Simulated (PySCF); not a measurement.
**C2H10O3Si4 (SMILES C#C[Si](O[SiH3])(O[SiH3])O[SiH3]): density, localisation and related maps**

Input file:

```
{"job": {"kind": "nmr", "xc": "PBE0", "basis": "pcSseg-1"}, "charge": 0, "multiplicity": 1}
Si    -1.201304    -0.344911     2.390305
O     -0.033671    -0.879306     1.340379
Si     0.759131    -0.614487    -0.069355
O      1.335923     0.919989    -0.101616
Si     0.900263     2.519171    -0.208299
O     -0.263247    -0.846954    -1.328277
Si    -1.741431    -0.486425    -1.990765
C      2.147009    -1.775565    -0.200065
C      3.076271    -2.554691    -0.279352
H     -1.598744    -1.475277     3.274021
H     -0.672784     0.780128     3.216195
H     -2.391909     0.132875     1.621416
H      2.024975     3.350404     0.301728
H      0.608067     2.877616    -1.627190
H     -0.321506     2.765612     0.618624
H     -2.041861     0.965410    -1.794298
H     -1.696155    -0.794152    -3.446577
H     -2.808369    -1.297745    -1.335095
H      3.898324    -3.244612    -0.353914
```

Launched as:

```sh
OMP_NUM_THREADS=1 python cluster_run.py task.json out
```

Geometry: PBE0-D3(BJ)/def2-SVP.

Method: PBE0/pcSseg-1, SCF density, gas phase, non-relativistic in PySCF 2.14.0.

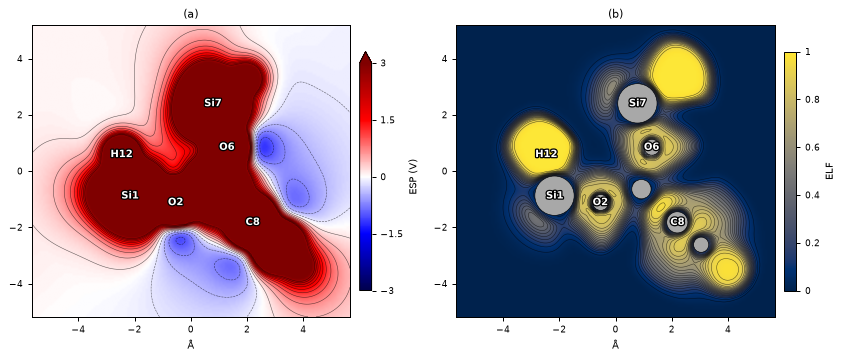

Figure 1. (a) molecular electrostatic potential; (b) ELF on the plane of atoms O2, Si1 and H12. Grey discs cover the atomic cores in the ELF map.

Q: What does the map show?

A: The section cuts through Si, O, C and H sites.
Si–O (1.66 Å): the ELF peaks at about 0.85 between the atoms, as expected for a polar covalent bond.
Si–H (1.50 Å): the ELF climbs to about 1 towards the hydrogen, as it does in any bond to H.
The ELF also peaks beside O2 and O6, away from the bonds: lone-pair regions.
In this plane, outside the dense part of the molecule, the potential is most negative (−1.2 V) near O6.

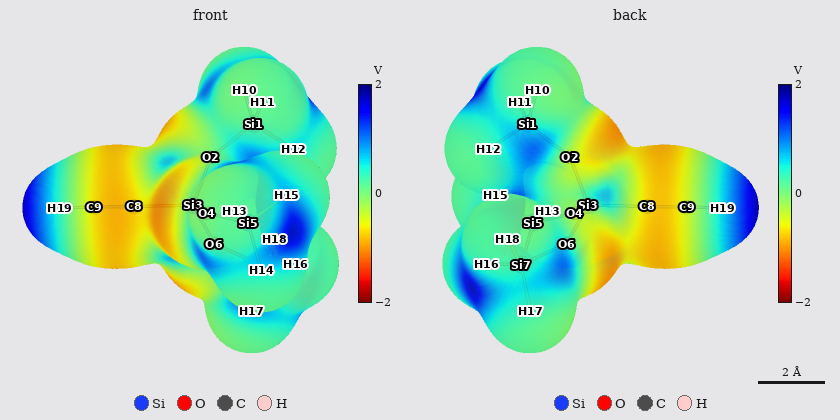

Figure 2. The electrostatic potential painted on the density surface at 0.002 e/bohr³, seen from the front and from behind; red is negative and blue positive.

Q: Where is the surface potential most negative and most positive?

A: The most negative region (about −1.0 V) lies over O2, O4 and O6, the most positive (about +1.7 V) over the H and Si atoms.

Q: How polar is the molecule by this calculation?

A: Its dipole moment is 0.72 D.

The PBE0/pcSseg-1 NMR shielding run behind this (19 atoms in its input) needed 46 s of wall time on one thread of AMD EPYC 9R45, with a peak memory of 1.5 GiB. The host was shared with other jobs, which can slow a run.
